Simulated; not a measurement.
# GeH4O: what the fields show

Input file:

```
crystal:
  periodic: [false, false, false]
  atoms:
    - { symbol: Ge, position_ang: [0.129588, 0.024311, 0.107404] }
    - { symbol: H, position_ang: [0.537262, -0.020795, 1.580349] }
    - { symbol: H, position_ang: [1.651183, -0.065251, 0.012099] }
    - { symbol: H, position_ang: [-0.551096, 1.289242, -0.409889] }
    - { symbol: O, position_ang: [-0.723728, -1.420952, -0.496522] }
    - { symbol: H, position_ang: [-1.159309, -1.896055, 0.21906] }
basis:
  gaussian: { orbitals: def2-SVP }
hamiltonian:
  xc: pbe0
relax:
  f_tol: 0.03
  max_steps: 50
output:
  orbitals: {}
```

Launched as:

```sh
dft run input.yaml --threads 1 --pin off --max-ram 2048MiB --backend cpu --events-out ev --progress --plain --runs-dir out
```

The fields are those of the run's last geometry, not of the input's.

These are results of RKS PBE0/def2-SVP, not measurements.

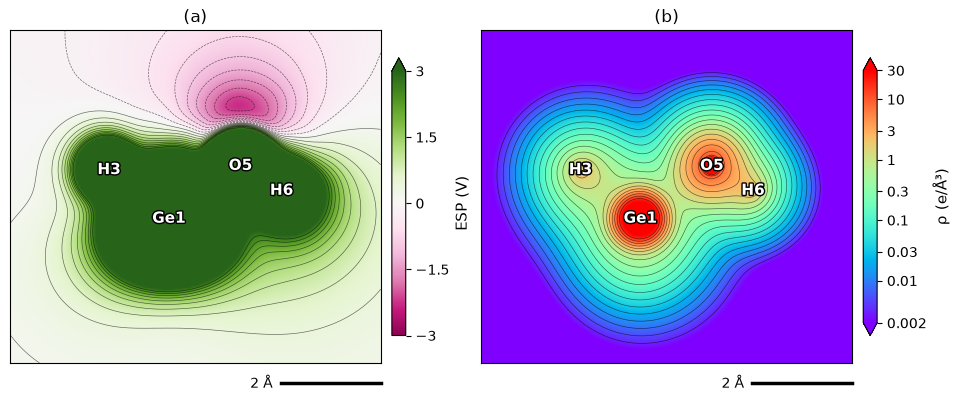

Figure 1. (a) molecular electrostatic potential; (b) electron density on the plane of atoms Ge1, O5 and H6.

**Interpret the plot.**

Atoms in the plane: Ge, H and O.
Ge–O (1.78 Å): ρ at the midpoint is about 0.95 e/Å³.
O–H (0.96 Å): ρ at the midpoint is about 3.6 e/Å³.
Ge–H (1.53 Å): ρ is about 1.1 e/Å³ halfway.
In this plane, outside the dense part of the molecule, the potential is most negative (−2.3 V) near O5.

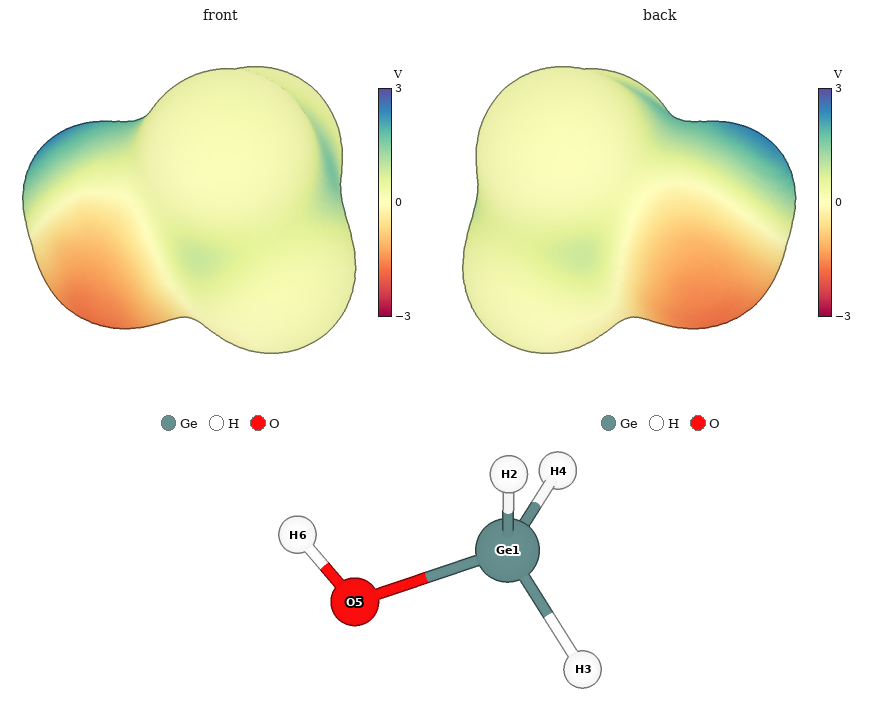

Figure 2. The electrostatic potential painted on the density surface at 0.002 e/bohr³, seen from the front and from behind; red is negative and blue positive. The bare structure is drawn below in the same view.

**Describe the electrostatic potential map.**

The most negative region (about −1.7 V) lies over O5, the most positive (about +2.4 V) over H6. O5 is a likely acceptor of a hydrogen bond.

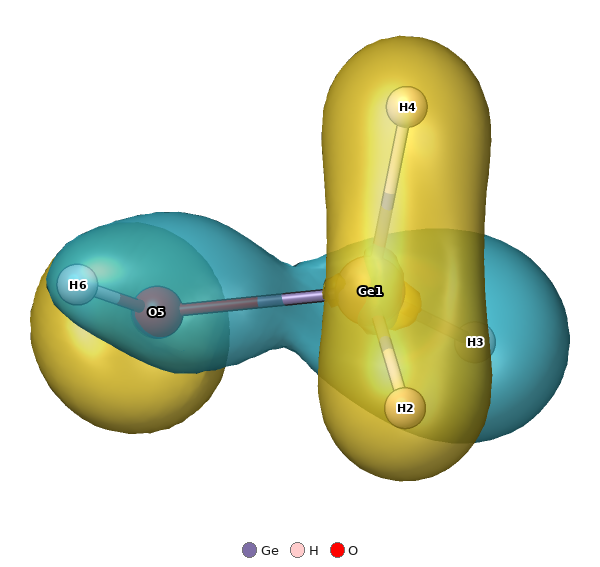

Figure 3. The HOMO−1 at ±0.15 Å⁻³ᐟ² (yellow and cyan are the two phases), seen from one side.

**What is the character of this orbital?**

Its weight (Hirshfeld) is mainly on O5 (about 40 %), Ge1 (about 25 %), H3 (about 15 %), H2 (about 10 %) and H4 (about 10 %). Its energy is −9.13 eV.

Timing: the PBE0/def2-SVP relaxation behind this (6 atoms in its input) needed 19 s of wall time on one thread of Arm Neoverse V1, with a peak memory of 0.12 GiB. The host was shared, so the time is rough. The program was a development build.
